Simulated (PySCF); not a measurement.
**Run report: C4H11FOSi, NMR shielding calculation**

- system: C4H11FOSi, SMILES CC(C)(CF)O[SiH3]
- method: GIAO PBE0/pcSseg-1 NMR shielding, non-relativistic, gas phase (PySCF 2.14.0)

The geometry comes from this level: GFN2-xTB, NEB image 4 of 0 to 8. It belongs to a series of runs on one base structure; here: NEB image 4 of 0 to 8. Figures and captions count atoms from 1; the log counts them from 0 in places.

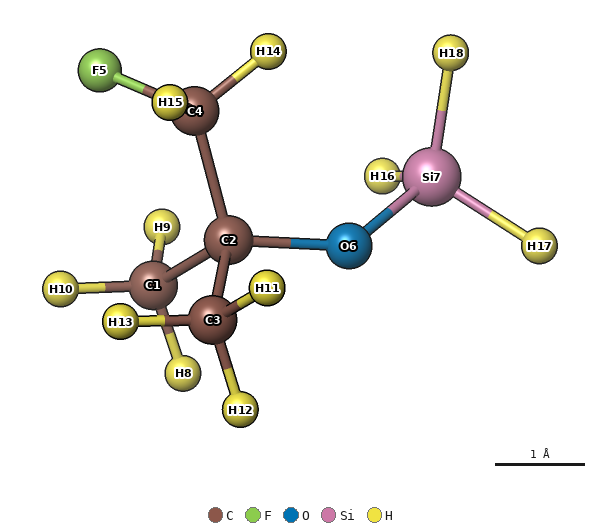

Fig. 1: The input geometry (ball-and-stick view, seen at a tilt; atoms are numbered from 1 in the order of the input). Bond lengths as drawn: C–C 1.53 to 1.55 Å, C–F 1.37 Å, C–H 1.09 Å, C–O 1.40 Å, H–Si 1.45 to 1.47 Å and O–Si 1.62 Å.

### Key numbers

```csv
quantity,value
outcome,converged
total energy,−623.076712 hartree
HOMO,−8.10 eV
LUMO,0.50 eV
dipole moment,0.74 D
"isotropic shielding, C",94.8 to 162.2 ppm
"isotropic shielding, F",422.6 ppm
"isotropic shielding, O",277.9 ppm
"isotropic shielding, Si",402.9 ppm
"isotropic shielding, H",26.6 to 30.6 ppm
hardware,"1 CPU thread, shared host"
wall time,67 s
peak memory,0.84 GiB
```

### The input
```
{"job": {"kind": "nmr", "xc": "PBE0", "basis": "pcSseg-1", "pop": false}, "charge": 0, "multiplicity": 1}
C     -0.810300     0.971400    -0.962500
C     -0.412300    -0.096500     0.058500
C     -1.538400    -1.127000     0.214700
C     -0.097800     0.550700     1.430900
F     -0.345300     1.899500     1.448900
O      0.709800    -0.802600    -0.406600
Si     2.261000    -0.418500    -0.653500
H     -0.952300     0.506700    -1.934600
H     -0.029100     1.722100    -1.045500
H     -1.732100     1.457500    -0.655100
H     -1.245300    -1.890500     0.931700
H     -1.724000    -1.610600    -0.740900
H     -2.454200    -0.650700     0.554100
H      0.960600     0.426500     1.669700
H     -0.706600     0.116500     2.228600
H      2.432200     0.796100    -1.453300
H      2.697400    -1.639500    -1.307400
H      2.977900    -0.204700     0.610700
```

The first line tells a small driver script what to run in PySCF; the rest is the geometry in Å.

Run as:
```bash
OMP_NUM_THREADS=1 python <driver script> task.json out
```

### Output
```
coarse grid: 14960 points
cycle   1  E = -622.8973214556  dE =  6.648e-01  |g| = 8.135e-01  |ddm| = 3.536e+00
cycle   2  E = -622.7516022808  dE =  1.457e-01  |g| = 1.222e+00  |ddm| = 1.585e+00
cycle   3  E = -623.0134148238  dE = -2.618e-01  |g| = 1.192e-01  |ddm| = 1.097e+00
cycle   4  E = -623.0158464794  dE = -2.432e-03  |g| = 4.690e-02  |ddm| = 1.220e-01
cycle   5  E = -623.0162482068  dE = -4.017e-04  |g| = 1.100e-02  |ddm| = 3.924e-02
cycle   6  E = -623.0162652335  dE = -1.703e-05  |g| = 3.827e-03  |ddm| = 9.646e-03
cycle   7  E = -623.0162679785  dE = -2.745e-06  |g| = 3.059e-04  |ddm| = 2.802e-03
final grid: 138664 points
cycle   8  E = -623.0766864172  dE = -4.981e-05  |g| = 1.110e-02  |ddm| = 3.245e-02
cycle   9  E = -623.0766647460  dE =  2.167e-05  |g| = 1.568e-02  |ddm| = 1.872e-02
cycle  10  E = -623.0767112648  dE = -4.652e-05  |g| = 1.415e-03  |ddm| = 1.104e-02
cycle  11  E = -623.0767116605  dE = -3.958e-07  |g| = 2.764e-04  |ddm| = 1.389e-03
cycle  12  E = -623.0767116747  dE = -1.420e-08  |g| = 1.102e-04  |ddm| = 3.344e-04
cycle  13  E = -623.0767116767  dE = -1.954e-09  |g| = 3.027e-05  |ddm| = 9.514e-05
cycle  14  E = -623.0767116768  dE = -1.614e-10  |g| = 5.901e-06  |ddm| = 3.101e-05
```

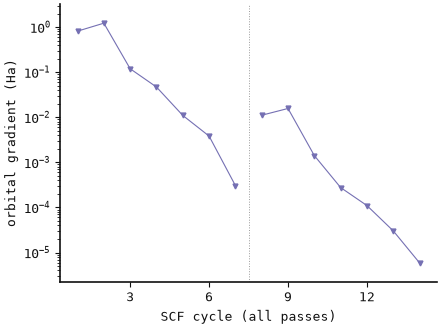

Fig. 2: Convergence of the self-consistent field: orbital gradient against the SCF cycle. The dotted line marks the change from a coarse to the final integration grid. The first 7 cycles use a coarse grid, the final grid takes over at cycle 8, and the field converges after 14 cycles in all.

```
converged SCF energy = -623.0767116768

GIAO shielding tensors (ppm)
atom      isotropic    diamagn.    paramagn.     s11        s22        s33       span
  0 C      162.215     248.203     -85.988    146.303    159.710    180.631     34.328
  1 C      111.296     242.495    -131.199     90.993     98.397    144.497     53.503
  2 C      152.695     247.361     -94.666    131.834    142.980    183.271     51.437
  3 C       94.802     243.624    -148.822     63.848     83.078    137.480     73.632
  4 F      422.592     472.848     -50.256    379.904    385.978    501.893    121.989
  5 O      277.919     399.022    -121.103    233.186    285.889    314.682     81.496
  6 Si     402.946     880.722    -477.777    361.941    372.730    474.166    112.225
  7 H       30.601      31.037      -0.435     27.719     28.332     35.753      8.034
  8 H       29.792      31.522      -1.730     26.754     27.766     34.858      8.104
  9 H       30.513      30.782      -0.270     27.073     27.951     36.514      9.441
 10 H       30.332      30.490      -0.157     27.077     28.153     35.767      8.690
 11 H       30.271      30.299      -0.028     26.845     28.431     35.538      8.694
 12 H       30.627      30.497       0.131     26.930     28.318     36.635      9.705
 13 H       26.631      31.378      -4.747     23.049     27.553     29.291      6.243
 14 H       27.195      30.216      -3.021     22.957     28.897     29.730      6.773
 15 H       26.690      30.029      -3.340     22.978     25.441     31.649      8.671
 16 H       26.984      29.723      -2.739     22.954     25.144     32.854      9.900
 17 H       26.702      30.032      -3.330     23.084     25.256     31.765      8.681
```

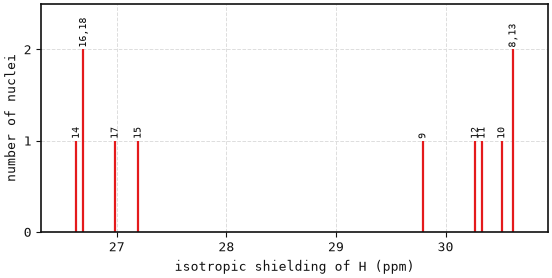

Fig. 3: Isotropic shieldings of the hydrogen nuclei in this fixed geometry, labelled by atom number; shielding grows to the right, so chemical shift grows to the left. The least shielded is H14 (26.6 ppm), the most shielded H13 (30.6 ppm).

Hardware: one thread of Intel Xeon at 2.5 GHz. The machine was shared with other jobs.
